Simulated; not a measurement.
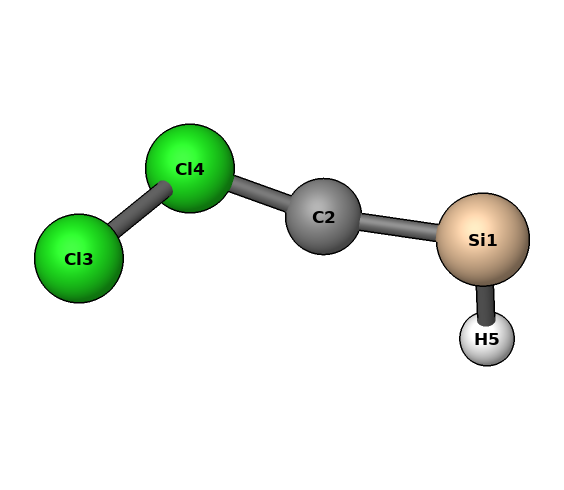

The questions are on Mulliken charges. State: charge +1, singlet. Computed geometry: PBE0-D4/def2-TZVP optimisation. No frequency run is at hand to confirm it as a minimum. Level of theory: RKS PBE0-D4/def2-TZVP.

List the Mulliken charges.

| atom | value (e) |
| --- | --- |
| Si1 | 0.41 |
| C2 | −0.04 |
| Cl3 | −0.01 |
| Cl4 | 0.49 |
| H5 | 0.15 |

Mulliken values depend strongly on the basis set and can even reverse the polarity of a bond.

Cost: the PBE0-D4/def2-TZVP run behind this (5 atoms in its input) needed 37 s of wall time on 2 threads of Arm Neoverse V2. The host was shared with other jobs. The program was a development build.
